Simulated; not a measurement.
# States layer by layer in C₅H₅N on 2H-MoS₂, top site

The density of states of C₅H₅N on 2H-MoS₂, top site, projected onto the atoms of each layer (PBE-D3(BJ), 6 × 6 k-points in the plane). Symbols along the top name the layers, the dashed line is the valence edge. The brightest or darkest 1 % of values share one colour.

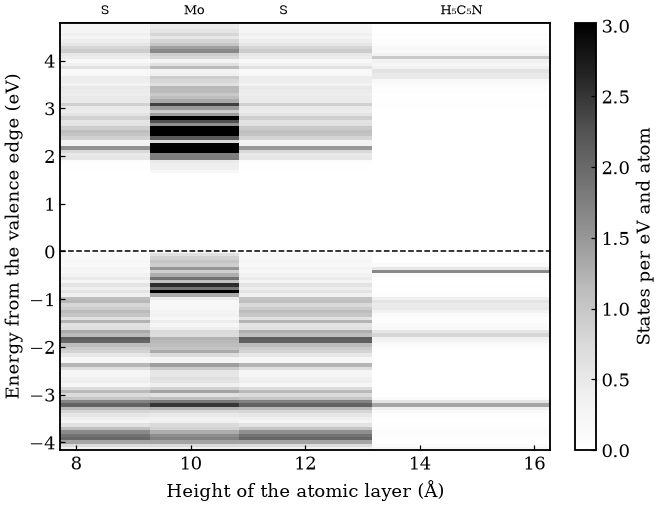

On this mesh of k-points the gap is 1.64 eV, and no layer has states in it. In the top 1 eV of the valence band the Mo layer at 10.1 Å has the most states per atom (1.30 per eV), in the lowest 1 eV of the conduction band the Mo layer at 10.1 Å (2.06).

Values given without a source come from calculations.

Run time: 10 min on 4 threads of Arm Neoverse V1, shared host (SCF and DOS, PBE-D3(BJ), Mo9H5C5S18N, 38 atoms, k-mesh 6×6×1, cutoff 600 eV).
